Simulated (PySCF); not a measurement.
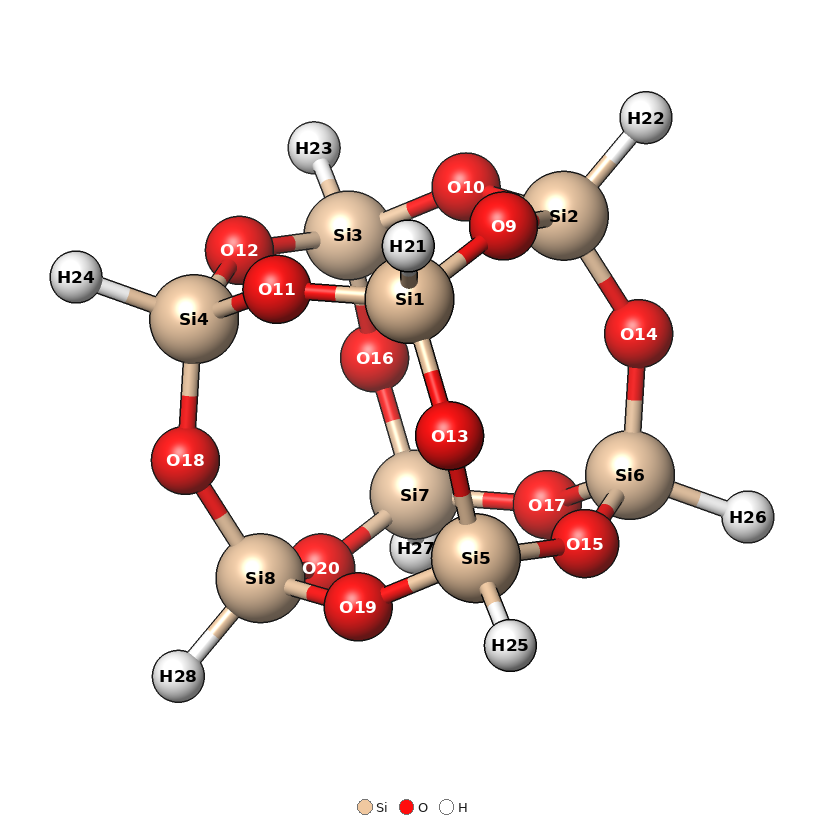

The geometry was computed by an optimisation with GFN2-xTB. No frequency run is at hand to confirm it as a minimum. Level of theory: delta-SCF UKS SCAN, pcX-2 on the ionised atom, pcseg-1 elsewhere, spin-free X2C (atomic blocks) (PySCF 2.14.0).

Give the core-electron binding energies (to vacuum; p and d levels without spin–orbit splitting) of Si7 1s, Si7 2p, O10 1s.

```tsv
atom	level	binding energy (eV)
Si7	1s	1848.9
Si7	2p	108.8
O10	1s	538.7
```

The geometry is semi-empirical. Around Si such bond lengths and angles can be off by a tenth of an ångström or more and by several degrees, and values that hang on the shape move with them.

The PySCF run behind this (28 atoms in its input) took 91 s of wall time on one thread of AMD EPYC 9R45, with a peak memory of 0.68 GiB. The host was shared with other jobs, which can slow a run.
